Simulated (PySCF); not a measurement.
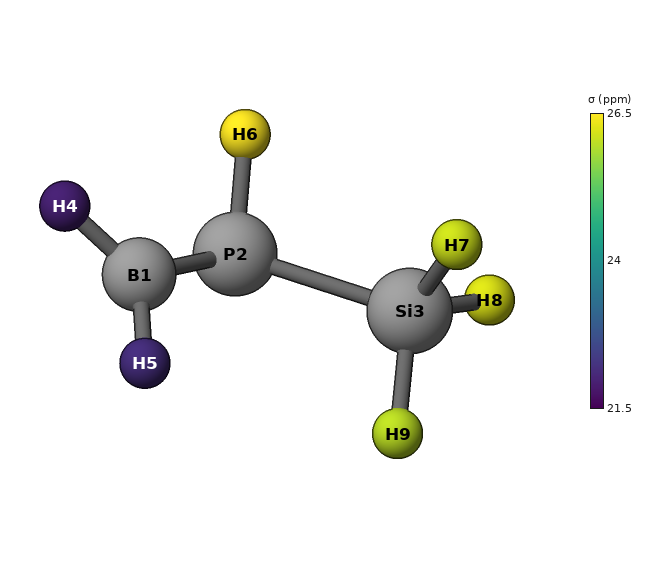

Atoms are coloured by their isotropic NMR shieldings (H only, the others grey). Computed geometry: PBE0-D3(BJ)/def2-SVP optimisation. No frequency run is at hand to confirm it as a minimum. Level of theory: GIAO LDA/pcSseg-2 NMR shielding, non-relativistic, gas phase (PySCF 2.14.0).

Give the isotropic NMR shieldings of the H atoms atom by atom.

```csv
atom,σ (ppm)
H4,21.98
H5,22.18
H6,26.50
H7,26.12
H8,26.25
H9,26.00
```

Time and hardware: the LDA/pcSseg-2 NMR shielding run behind this (9 atoms in its input) took 13 s (wall time) on one thread of Arm Neoverse V2, with a peak memory of 0.88 GiB. The host was shared, so the time is rough.
